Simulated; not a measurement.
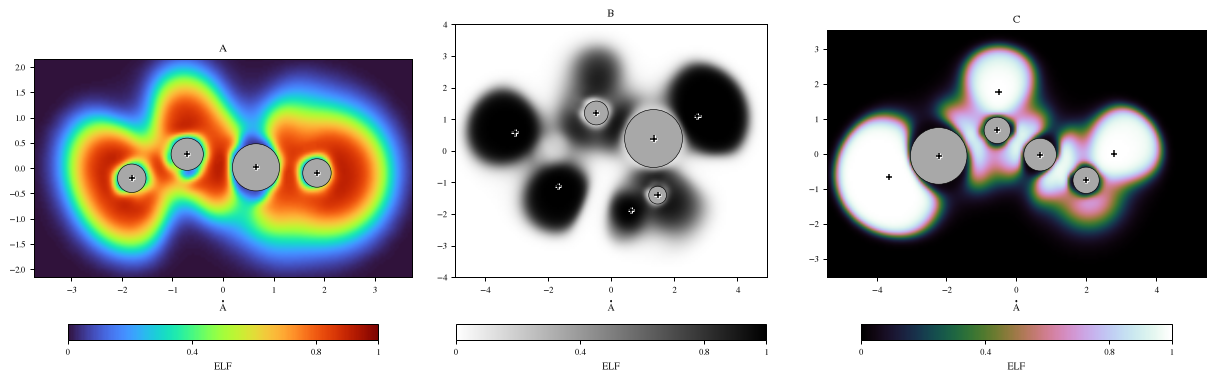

The ELF of 3 systems, each on a plane through atoms (crosses mark nuclei in the plane; grey discs cover the cores).

Computed with isolated molecule in a Gaussian basis; Kohn-Sham density functional theory, functional PBE0.

System 1: CH₆AsGaO, the plane of atoms C1, Ga3 and O4. Geometry: B3LYP-D3(BJ)/def2-SVP.

```xyz
10

C    -0.6406    0.8837   -0.8979
As    0.9174    2.0917   -0.6028
Ga   -0.8327   -0.5262    0.4829
O    -0.1591   -0.2109    2.1180
H     0.2801    0.6423    2.2297
H    -1.5812    1.4570   -0.9270
H     0.4537    2.6048    0.7675
H    -0.5167    0.4089   -1.8840
H    -1.5253   -1.9216    0.3669
H     0.3354    3.3262   -1.3020
```

System 2: C₂H₅AlB (charge +1), the plane of atoms B4, C2 and H9. Geometry: B3LYP-D3(BJ)/def2-SVP.

```yaml
atoms:
  - { symbol: C, position_ang: [-0.5034, -1.0393, 0.4507] }
  - { symbol: C, position_ang: [1.8902, -2.3136, -0.6178] }
  - { symbol: Al, position_ang: [3.6035, -2.1310, -0.0060] }
  - { symbol: B, position_ang: [0.7361, -1.6960, -0.0980] }
  - { symbol: H, position_ang: [-0.4579, 0.0611, 0.3923] }
  - { symbol: H, position_ang: [-0.7226, -1.3496, 1.4860] }
  - { symbol: H, position_ang: [-1.3550, -1.3664, -0.1786] }
  - { symbol: H, position_ang: [5.0640, -1.9821, 0.5063] }
  - { symbol: H, position_ang: [1.7664, -2.9820, -1.4871] }
```

System 3: BNO₂ (SMILES O=BN=O) (triplet), the molecular plane. Geometry: PBE0-D3(BJ)/def2-SVP.

```xyz
4

B    -0.8410   -0.0673    0.4928
N     0.3822    0.5036    0.1860
O    -1.9465   -0.4612    0.7903
O     1.4932    0.3086   -0.2107
```

Which map belongs to which system?

Panel A is system 3, BNO₂: the plane holds B, N and O. N–O (1.20 Å): the ELF peaks at about 0.85 between the atoms, as expected for a covalent bond. Panel B is system 1, CH₆AsGaO: the plane holds C, Ga, O and H. Ga–O (1.80 Å): the ELF peaks at about 0.85 in the valence shell of O, 0.6 Å from its nucleus, and is about 0.20 at the midpoint. Panel C is system 2, C₂H₅AlB: the plane holds C, Al, B and H. C–B (1.41 Å): the ELF peaks at about 0.90 between the atoms: a covalent bond.

Run times: 3 timed runs behind this (inputs of 4 to 10 atoms) took 7.8 to 22 s of wall time each, on 1 to 2 threads of Intel Xeon at 2.5 GHz (Skylake/Cascade Lake). Launch command of the longest: `dft run input.yaml --threads 2 --pin off --max-ram 4350MiB --events-out events.jsonl --progress --plain --runs-dir runs`. The hosts were shared, and the program was a development build.
